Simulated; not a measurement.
**Geometry relaxation, with input and output: BH₄SeBr**

The run: geometry relaxation of BH₄SeBr. Method and program: RHF/def2-SVP.

The input holds or restrains some coordinates. It belongs to a series of runs on one base structure; here: pulled along the bonds that form and break, towards end A.

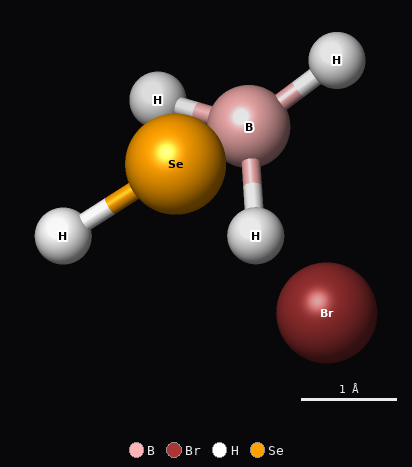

The input geometry (ball-and-stick view, seen at a tilt). Bond lengths as drawn: B–H 1.16 to 1.29 Å and H–Se 1.45 Å.

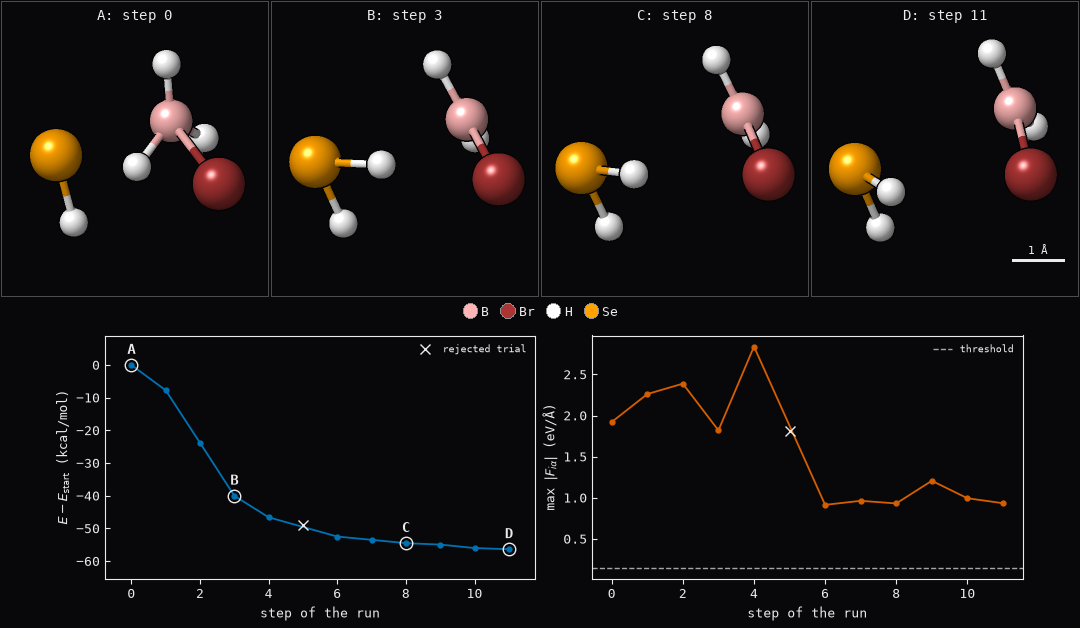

Frames of the restrained relaxation (ball-and-stick view, seen at a tilt) above the curves, on which the letters mark them (the first geometry is step 0 here and step 1 in the log).

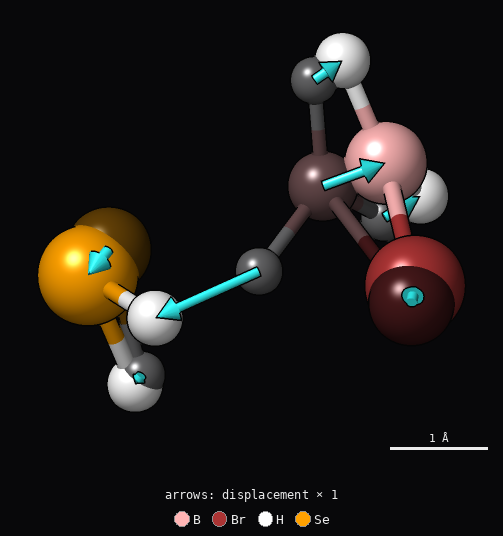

Start (faint) and end (solid) with the displacements as teal arrows, at true length (ball-and-stick view, seen at a tilt). The two geometries are laid on each other by the best rigid fit. The largest move after the best rigid fit is that of H5, 1.20 Å. Largest moves by element: H 1.20 Å, B 0.70 Å, Se 0.38 Å, Br 0.31 Å. Among the contacts that change: B1–H5 1.291 → 3.000 Å, H5–Se6 1.991 → 1.486 Å, B1–Br2 2.383 → 2.003 Å, B1–H3 1.165 → 1.187 Å. New bonds form: H5–Se6 (1.99 → 1.49 Å). Bonds break: B1–H5 (1.29 → 3.00 Å). Among the angles that change: Br2–B1–H3 104.2° → 116.8°, Br2–B1–H4 105.1° → 116.8°. After 11 geometry steps the energy has fallen by 56.3 kcal/mol. The largest force component goes from 1.9 to 0.93 eV/Å. The line search rejected the trial step at point 5 (counted from 0) and went back. (Atoms are counted from 1 in the order of the input.)

These pictures come from the run below.

**Input**
```yaml
crystal:
  periodic: [false, false, false]
  atoms:
    - { symbol: B, position_ang: [-0.2517, -0.6925, 0.0016] }
    - { symbol: Br, position_ang: [-0.9765, 0.0657, 2.1418] }
    - { symbol: H, position_ang: [-1.1937, -0.584, -0.6752] }
    - { symbol: H, position_ang: [0.2961, -1.7022, 0.2056] }
    - { symbol: H, position_ang: [0.2378, 0.3494, 0.5869] }
    - { symbol: Se, position_ang: [1.3883, 0.7242, -0.9942] }
    - { symbol: H, position_ang: [0.4997, 1.8394, -1.2665] }
basis:
  gaussian: { orbitals: def2-SVP }
hamiltonian:
  xc: hf
relax:
  f_tol: 0.15
  max_steps: 25
  restrain:
    - { distance: [0, 5], at: 3.34, k: 30.0 }
    - { distance: [4, 1], at: 2.81, k: 30.0 }
    - { distance: [0, 1], at: 2.04, k: 30.0 }
    - { distance: [4, 5], at: 1.51, k: 30.0 }
```

Launch command:
```bash
dft run input.yaml --threads 2 --pin off --max-ram 3072MiB --backend cpu --events-out ev --progress --plain --runs-dir out
```

**The program's output**
```
The last accepted step is kept in [file] (removed where the run ends without a failure and the disk answers)
Engine: dft, aarch64-unknown-linux-gnu
Functional definition: HF
  exchange = exact_x
  correlation = 0
1040 factors; integrals over basis functions are off by at most 2.7e-4 eV
mean field evaluation 1: about -136016.4542 eV, gradient 1.6e1 eV
mean field evaluation 2: about -136016.4965 eV, gradient 1.6e1 eV
mean field evaluation 4: about -136017.6648 eV, gradient 2.6e0 eV
mean field evaluation 8: about -136017.6930 eV, gradient 1.0e-3 eV
mean field -136017.69297151 eV, -4998.5580205993 hartree, gradient 1.4e-5 eV, S^2 0.000000; 0 other end points of the search recorded, 0 dependent functions left out
the calculation of the forces begins
reference -136017.69297151 eV, -4998.5580205993 hartree; 39, 39 occupied and 59, 59 virtual orbitals, 1040 factors
relax step   1: F+E_penalty+E_count = -136017.69297151 eV  Δ(F+E_penalty+E_count) = +0.000e0 eV  max|allowed force component| = 1.921e0 eV/Å  E_restraint = 28.92748905 eV  max|allowed force component, restraints' pulls added| = 3.034e1 eV/Å  Δτ_max = 0.0000 Å  (37 SCF iters, accepted)
  distance B 0 - Se 5 = 2.3850 Å
  distance H 4 - Br 1 = 1.9932 Å
  distance B 0 - Br 1 = 2.3834 Å
  distance H 4 - Se 5 = 1.9910 Å
these checks for a lower state are left out or cut short: starts, cluster_reference, orbital_swaps, neighbouring_geometries, increment
1040 factors; integrals over basis functions are off by at most 4.2e-4 eV
mean field evaluation 16: about -136018.0279 eV, gradient 5.3e-3 eV
mean field -136018.02792547 eV, -4998.5703299303 hartree, gradient 2.1e-5 eV, S^2 0.000000; 0 other end points of the search recorded, 0 dependent functions left out
[... from here on the field's lines of each further geometry are left out, up to the last ...]
relax step   2: F+E_penalty+E_count = -136018.02792547 eV  Δ(F+E_penalty+E_count) = -3.350e-1 eV  max|allowed force component| = 2.262e0 eV/Å  E_restraint = 14.94795760 eV  max|allowed force component, restraints' pulls added| = 2.198e1 eV/Å  Δτ_max = 0.1950 Å  (36 SCF iters, accepted)
relax step   3: F+E_penalty+E_count = -136018.72473388 eV  Δ(F+E_penalty+E_count) = -6.968e-1 eV  max|allowed force component| = 2.388e0 eV/Å  E_restraint = 5.58438834 eV  max|allowed force component, restraints' pulls added| = 1.299e1 eV/Å  Δτ_max = 0.1950 Å  (34 SCF iters, accepted)
relax step   4: F+E_penalty+E_count = -136019.42724567 eV  Δ(F+E_penalty+E_count) = -7.025e-1 eV  max|allowed force component| = 1.820e0 eV/Å  E_restraint = 0.79768421 eV  max|allowed force component, restraints' pulls added| = 4.539e0 eV/Å  Δτ_max = 0.1949 Å  (33 SCF iters, accepted)
relax step   5: F+E_penalty+E_count = -136019.71285338 eV  Δ(F+E_penalty+E_count) = -2.856e-1 eV  max|allowed force component| = 2.840e0 eV/Å  E_restraint = 0.06054747 eV  max|allowed force component, restraints' pulls added| = 2.141e0 eV/Å  Δτ_max = 0.1944 Å  (32 SCF iters, accepted)
relax step   6: F+E_penalty+E_count = -136019.81753119 eV  Δ(F+E_penalty+E_count) = -1.047e-1 eV  max|allowed force component| = 1.815e0 eV/Å  E_restraint = 0.18968454 eV  max|allowed force component, restraints' pulls added| = 3.354e0 eV/Å  Δτ_max = 0.1904 Å  (32 SCF iters, rejected (line search))
relax step   7: F+E_penalty+E_count = -136019.96837738 eV  Δ(F+E_penalty+E_count) = -2.555e-1 eV  max|allowed force component| = 9.140e-1 eV/Å  E_restraint = 0.04407823 eV  max|allowed force component, restraints' pulls added| = 4.129e-1 eV/Å  Δτ_max = 0.0933 Å  (34 SCF iters, accepted)
relax step   8: F+E_penalty+E_count = -136020.01162925 eV  Δ(F+E_penalty+E_count) = -4.325e-2 eV  max|allowed force component| = 9.632e-1 eV/Å  E_restraint = 0.03766976 eV  max|allowed force component, restraints' pulls added| = 2.842e-1 eV/Å  Δτ_max = 0.0977 Å  (33 SCF iters, accepted)
relax step   9: F+E_penalty+E_count = -136020.05576346 eV  Δ(F+E_penalty+E_count) = -4.413e-2 eV  max|allowed force component| = 9.313e-1 eV/Å  E_restraint = 0.03393977 eV  max|allowed force component, restraints' pulls added| = 2.985e-1 eV/Å  Δτ_max = 0.1500 Å  (32 SCF iters, accepted)
relax step  10: F+E_penalty+E_count = -136020.07474386 eV  Δ(F+E_penalty+E_count) = -1.898e-2 eV  max|allowed force component| = 1.207e0 eV/Å  E_restraint = 0.02479592 eV  max|allowed force component, restraints' pulls added| = 1.288e0 eV/Å  Δτ_max = 0.1950 Å  (32 SCF iters, accepted)
relax step  11: F+E_penalty+E_count = -136020.12054899 eV  Δ(F+E_penalty+E_count) = -4.581e-2 eV  max|allowed force component| = 9.947e-1 eV/Å  E_restraint = 0.02468512 eV  max|allowed force component, restraints' pulls added| = 4.317e-1 eV/Å  Δτ_max = 0.1754 Å  (33 SCF iters, accepted)
the calculation of the forces begins
reference -136020.13650758 eV, -4998.6478188937 hartree; 39, 39 occupied and 59, 59 virtual orbitals, 1040 factors
relax step  12: F+E_penalty+E_count = -136020.13650758 eV  Δ(F+E_penalty+E_count) = -1.596e-2 eV  max|allowed force component| = 9.340e-1 eV/Å  E_restraint = 0.02965139 eV  max|allowed force component, restraints' pulls added| = 1.867e-2 eV/Å  Δτ_max = 0.1115 Å  (34 SCF iters, accepted)
  distance B 0 - Se 5 = 3.3406 Å
  distance H 4 - Br 1 = 2.8180 Å
  distance B 0 - Br 1 = 2.0033 Å
  distance H 4 - Se 5 = 1.4862 Å
1040 factors; integrals over basis functions are off by at most 8.4e-4 eV
mean field evaluation 96: about -136020.1340 eV, gradient 4.3e-1 eV
mean field -136020.13650758 eV, -4998.6478188937 hartree, gradient 1.9e-5 eV, S^2 0.000000; 1 other end points of the search recorded, 0 dependent functions left out
the calculation of the forces begins
reference -136020.13650758 eV, -4998.6478188937 hartree; 39, 39 occupied and 59, 59 virtual orbitals, 1040 factors
Total energy: -136020.13650758 eV, -4998.6478188937 hartree
Atom 0 at    -0.770996    -1.123407     0.255098 Å, force    -0.096393     0.568315     0.933972 eV/Å
Atom 1 at    -0.934036    -0.044190     1.934931 Å, force    -0.091179    -0.691796    -0.782324 eV/Å
Atom 2 at    -1.544034    -0.883706    -0.613162 Å, force    -0.004580    -0.001756    -0.009962 eV/Å
Atom 3 at     0.034193    -1.995420     0.255197 Å, force    -0.009846    -0.010267    -0.002262 eV/Å
Atom 4 at     1.170762     1.150650     0.491586 Å, force     0.357881     0.025990    -0.809004 eV/Å
Atom 5 at     1.532786     0.980064    -0.939767 Å, force    -0.167259     0.106617     0.680882 eV/Å
Atom 6 at     0.511325     1.916009    -1.383884 Å, force     0.011377     0.002897    -0.011303 eV/Å
Dipole moment:    -0.039975     0.004990    -0.217891 e Å
```

**Trajectory as extended XYZ (Å, eV, eV/Å), 12 frames, from step=1 to step=12**
```
7
Properties=species:S:1:pos:R:3:forces:R:3 step=1 energy=-136017.69297
B    -0.2517   -0.6925    0.0016   -0.6321  -0.6415  -0.2223
Br   -0.9765    0.0657    2.1418    0.7981  -0.2097  -1.4985
H    -1.1937   -0.5840   -0.6752   -0.4752   0.1468  -0.3121
H     0.2961   -1.7022    0.2056    0.4220  -0.4118   0.1121
H     0.2378    0.3494    0.5869    1.3455   1.9213   0.2327
Se    1.3883    0.7242   -0.9942   -1.3743  -0.8483   1.7492
H     0.4997    1.8394   -1.2665   -0.0839   0.0432  -0.0612
7
Properties=species:S:1:pos:R:3:forces:R:3 step=2 energy=-136018.02793
B    -0.3684   -0.7566    0.1159   -0.7158   0.0891   1.2187
Br   -1.0274    0.0293    2.1754    0.6329  -0.6166  -1.7687
H    -1.2010   -0.5845   -0.6791   -0.5240   0.1437  -0.3115
H     0.2990   -1.7093    0.2070    0.3173  -0.4464   0.1984
H     0.3568    0.3864    0.4369    2.0963   1.5264  -1.3908
Se    1.4433    0.7923   -0.9886   -1.6313  -1.0302   2.2617
H     0.4978    1.8424   -1.2676   -0.1753   0.3340  -0.2078
7
Properties=species:S:1:pos:R:3:forces:R:3 step=3 energy=-136018.72473
B    -0.4897   -0.8181    0.2423   -0.8000  -0.0856   1.1818
Br   -1.0757   -0.0187    2.1918    0.6014  -0.9045  -2.0701
H    -1.2051   -0.5827   -0.6802   -0.2122   0.0827   0.3511
H     0.3004   -1.7120    0.2104   -0.1832   0.0547   0.4318
H     0.4799    0.4317    0.2927    2.3883   1.2775  -1.8254
Se    1.4940    0.8524   -0.9862   -1.6687  -0.8790   2.3029
H     0.4961    1.8474   -1.2707   -0.1257   0.4542  -0.3721
7
Properties=species:S:1:pos:R:3:forces:R:3 step=4 energy=-136019.42725
B    -0.6231   -0.9047    0.3550   -0.1151   0.1221   0.3336
Br   -1.1150   -0.0799    2.1799    0.3775  -0.9448  -1.7446
H    -1.2042   -0.5818   -0.6571   -0.2797  -0.0893   0.8387
H     0.2847   -1.7002    0.2266   -0.6374   0.1633   0.7121
H     0.6145    0.4928    0.1685    1.8200   0.7023  -1.1227
Se    1.5465    0.9148   -0.9895   -1.1848  -0.3962   1.4733
H     0.4967    1.8591   -1.2832    0.0196   0.4427  -0.4903
7
Properties=species:S:1:pos:R:3:forces:R:3 step=5 energy=-136019.71285
B    -0.6827   -0.9939    0.3477   -1.0502   1.5563   2.8396
Br   -1.1321   -0.1766    2.1063    0.1312  -0.5449  -0.8599
H    -1.2476   -0.6466   -0.5387   -1.6215   0.7119  -1.9888
H     0.1539   -1.7041    0.3029    2.1323  -2.1412   0.1052
H     0.7906    0.5747    0.1612    0.8226   0.4097  -0.4668
Se    1.5938    1.0186   -1.0044   -0.4715  -0.1189   0.5613
H     0.5242    1.9279   -1.3750    0.0572   0.1270  -0.1906
7
Properties=species:S:1:pos:R:3:forces:R:3 step=6 energy=-136019.81753 accepted=F
B    -0.7189   -0.9955    0.3783    0.4617  -0.6632  -0.7179
Br   -1.1237   -0.1687    2.1129    0.0567  -0.3831  -0.6221
H    -1.4007   -0.6174   -0.6251    0.9505  -0.7148   1.4598
H     0.2443   -1.8634    0.3550   -1.8149   1.4212  -0.0292
H     0.8616    0.6197    0.2022    0.5018   0.4616  -0.4533
Se    1.5990    1.0610   -0.9980   -0.1962  -0.0751   0.3087
H     0.5384    1.9643   -1.4254    0.0405  -0.0466   0.0541
7
Properties=species:S:1:pos:R:3:forces:R:3 step=7 energy=-136019.96838
B    -0.6910   -0.9899    0.3547   -0.1898   0.2662   0.8565
Br   -1.1149   -0.1535    2.1117    0.1383  -0.5377  -0.9140
H    -1.3223   -0.6474   -0.5886   -0.1691  -0.0606   0.0443
H     0.1918   -1.7879    0.3187   -0.1612  -0.0503   0.1078
H     0.8128    0.5988    0.1929    0.7875   0.4834  -0.6050
Se    1.5930    1.0351   -0.9979   -0.4335  -0.1736   0.6124
H     0.5307    1.9448   -1.3915    0.0277   0.0727  -0.1021
7
Properties=species:S:1:pos:R:3:forces:R:3 step=8 energy=-136020.01163
B    -0.6937   -1.0037    0.3386   -0.4192   0.2056   0.9467
Br   -1.0961   -0.1479    2.0987    0.1661  -0.5251  -0.9632
H    -1.3646   -0.6868   -0.5897   -0.0143  -0.0140   0.0628
H     0.1593   -1.8318    0.3203   -0.0523   0.0207   0.0314
H     0.8660    0.6637    0.2429    0.6191   0.4681  -0.6171
Se    1.5926    1.0497   -0.9953   -0.3031  -0.1665   0.5416
H     0.5365    1.9569   -1.4156    0.0036   0.0112  -0.0022
7
Properties=species:S:1:pos:R:3:forces:R:3 step=9 energy=-136020.05576
B    -0.7167   -1.0293    0.3217   -0.2351   0.3980   0.8877
Br   -1.0742   -0.1322    2.0721    0.1028  -0.5729  -0.9313
H    -1.3940   -0.7122   -0.6024   -0.0452  -0.0632   0.0826
H     0.1462   -1.8468    0.2995   -0.0991  -0.0260   0.0408
H     0.9444    0.7644    0.3217    0.5505   0.3640  -0.7261
Se    1.5762    1.0230   -1.0016   -0.2802  -0.1101   0.6426
H     0.5181    1.9331   -1.4110    0.0063   0.0101   0.0035
7
Properties=species:S:1:pos:R:3:forces:R:3 step=10 energy=-136020.07474
B    -0.7333   -1.0604    0.2961   -0.2344   0.4667   0.9704
Br   -1.0377   -0.1176    2.0377    0.0695  -0.5920  -0.9240
H    -1.4442   -0.7669   -0.6077   -0.0357  -0.0329   0.0230
H     0.1091   -1.8954    0.2826   -0.0247  -0.0447   0.0067
H     1.0252    0.9208    0.4057    0.6678   0.1984  -1.2067
Se    1.5599    0.9910   -1.0080   -0.4694  -0.0041   1.1806
H     0.5210    1.9284   -1.4064    0.0269   0.0085  -0.0500
7
Properties=species:S:1:pos:R:3:forces:R:3 step=11 energy=-136020.12055
B    -0.7548   -1.0857    0.2645   -0.1580   0.4603   0.9947
Br   -0.9767   -0.0734    1.9792   -0.0136  -0.6279  -0.8604
H    -1.5171   -0.8362   -0.6095   -0.0115   0.0138  -0.0234
H     0.0731   -1.9356    0.2515   -0.0124  -0.0144  -0.0061
H     1.1203    1.0537    0.4694    0.4498   0.1047  -0.9449
Se    1.5592    0.9930   -0.9582   -0.2733   0.0489   0.8453
H     0.4960    1.8842   -1.3969    0.0191   0.0146  -0.0051
7
Properties=species:S:1:pos:R:3:forces:R:3 step=12 energy=-136020.13651
B    -0.7710   -1.1234    0.2551   -0.0964   0.5683   0.9340
Br   -0.9340   -0.0442    1.9349   -0.0912  -0.6918  -0.7823
H    -1.5440   -0.8837   -0.6132   -0.0046  -0.0018  -0.0100
H     0.0342   -1.9954    0.2552   -0.0098  -0.0103  -0.0023
H     1.1708    1.1506    0.4916    0.3579   0.0260  -0.8090
Se    1.5328    0.9801   -0.9398   -0.1673   0.1066   0.6809
H     0.5113    1.9160   -1.3839    0.0114   0.0029  -0.0113
```

**Key numbers**

```json
{"quantity": "outcome", "value": "converged under the restraints of the input"}
{"quantity": "total energy", "value": "−136020.1365 eV"}
{"quantity": "mean-field energy", "value": "−136020.1365 eV"}
{"quantity": "largest force (length of the vector) at the end, held atoms and coordinates included", "value": "1.098 eV/Å"}
{"quantity": "hardware", "value": "2 threads of Arm Neoverse V1, 24 GiB of memory available, shared host"}
{"quantity": "wall time", "value": "20 s (CPU time 37 s)"}
{"quantity": "peak memory", "value": "0.21 GiB"}
```
